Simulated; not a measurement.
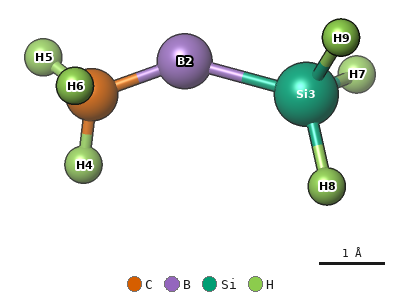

This is the input geometry for a relaxation of CH₆BSi (multiplicity 2). A ball-and-stick model, seen face on.

The start comes from PBE-D4/def2-SVP.

Method: UKS PBE0-D4/def2-TZVP.

Input
```yaml
crystal:
  periodic: [false, false, false]
  atoms:
    - {symbol: C, position_ang: [-0.713653, 1.085498, -1.100091]}
    - {symbol: B, position_ang: [0.358497, 0.492498, -0.169277]}
    - {symbol: Si, position_ang: [0.761809, -1.056279, 1.009151]}
    - {symbol: H, position_ang: [-1.333508, 0.341447, -1.650384]}
    - {symbol: H, position_ang: [-0.365468, 1.876814, -1.796787]}
    - {symbol: H, position_ang: [-1.411744, 1.589013, -0.380695]}
    - {symbol: H, position_ang: [2.099075, -1.619499, 0.591226]}
    - {symbol: H, position_ang: [-0.214094, -2.216753, 1.059202]}
    - {symbol: H, position_ang: [0.907586, -0.539040, 2.420655]}
basis:
  gaussian: {orbitals: def2-TZVP}
magnetization: {spin_polarized: true, initial_magnetization: 1}
hamiltonian: {xc: pbe0, dispersion: d4}
relax: {f_tol: 0.005, max_steps: 150}
```

### What does the optimiser find from here?

The largest moves after the best rigid fit, 0.032 Å, are those of H5 and H8. Largest moves by element: H 0.032 Å, C 0.015 Å, B 0.008 Å, Si 0.004 Å. Some distances before and after: Si3–H8 1.517 → 1.497 Å, Si3–H7 1.510 → 1.490 Å, C1–H6 1.122 → 1.104 Å, C1–H4 1.114 → 1.096 Å. After 5 accepted moves (6 points after the start) the energy has fallen by 0.028 eV. Largest force component: 0.41 eV/Å at the start, 0.0016 eV/Å at the end. The line search rejected the trial step at point 3 of the run, counted from 0.

History of the run:

```
step  E − E(0), eV  largest force component, eV/Å      note
   0        0.0000                         0.4150          
   1       -0.0260                         0.1141          
   2       -0.0280                         0.0122          
   3       -0.0280                         0.0299  rejected
   4       -0.0281                         0.0088          
   5       -0.0281                         0.0064          
   6       -0.0281                         0.0016
```

Final geometry:

```xyz
9

C    -0.7137    1.0807   -1.0863
B     0.3566    0.4853   -0.1681
Si    0.7635   -1.0541    1.0065
H    -1.3112    0.3422   -1.6329
H    -0.3638    1.8542   -1.7746
H    -1.4102    1.5769   -0.3883
H     2.0791   -1.6123    0.5851
H    -0.2125   -2.1881    1.0461
H     0.9007   -0.5311    2.3954
```

Cost: the PBE0-D4/def2-TZVP relaxation behind this (9 atoms in its input) needed 21 s of wall time on 2 threads (processor not recorded). The program was a development build.
